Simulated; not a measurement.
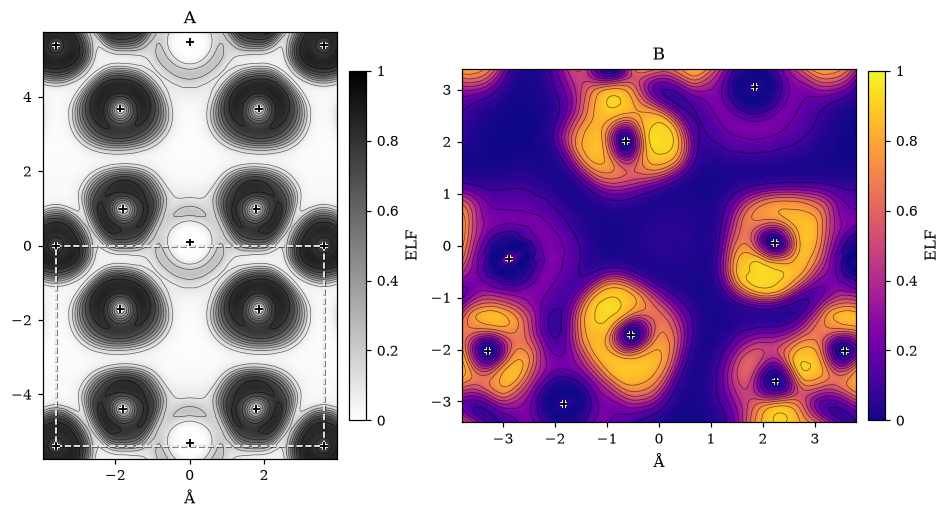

The ELF of 2 systems, each on a plane through atoms (crosses mark nuclei in the plane).

Method: DFT, r2SCAN, plane waves, PAW.

System 1: GeC₂N₄, the (010) plane of the conventional cell. Space group Pm; a cell that goes back to a database of computed crystals (as listed there, or changed since), not necessarily the ambient phase; started from the beta-nitride host prototype, which need not be the ambient phase.

System 2: HfSn₃O₈, the (100) plane of the conventional cell. Space group Pmm2; a cell that goes back to a database of computed crystals (as listed there, or changed since), not necessarily the ambient phase; started from the tetragonal host prototype, which need not be the ambient phase.

```
CELL_PARAMETERS angstrom
3.51742 0.00000 0.00000
0.00000 7.20556 0.00000
0.00000 0.00000 5.38209
ATOMIC_POSITIONS crystal
Sn 0.50000 0.24814 0.49540
Hf 0.00000 0.00000 0.99606
O 0.50000 0.00000 0.31238
O 0.00000 0.25116 0.17966
O 0.00000 0.24126 0.68022
O 0.50000 0.00000 0.81774
Sn 0.50000 0.75186 0.49540
Sn 0.00000 0.50000 0.01135
O 0.50000 0.50000 0.32672
O 0.00000 0.74884 0.17966
O 0.00000 0.75874 0.68022
O 0.50000 0.50000 0.82520
```

### Which map belongs to which system?

Panel A is system 2, HfSn₃O₈: the plane holds Hf, O and Sn. Sn–O (2.01 Å): the ELF peaks at about 0.80 in the valence shell of O, 0.6 Å from its nucleus, and is about 0.25 at the midpoint (no shared electron pair shows on this line). Panel B is system 1, GeC₂N₄: the plane holds Ge, C and N. C–N (1.46 Å): the ELF peaks at about 0.90 between the atoms, as expected for a shared electron pair.

Wall-clock times: r2SCAN single point (12 atoms), 7.1 s; r2SCAN relaxation (14 atoms), 56 s. They ran on one NVIDIA H100 GPU, with 2 threads of AMD EPYC 7R13 (Zen 3). This isn't a like-for-like benchmark. The machines were shared, and the program was a development build.
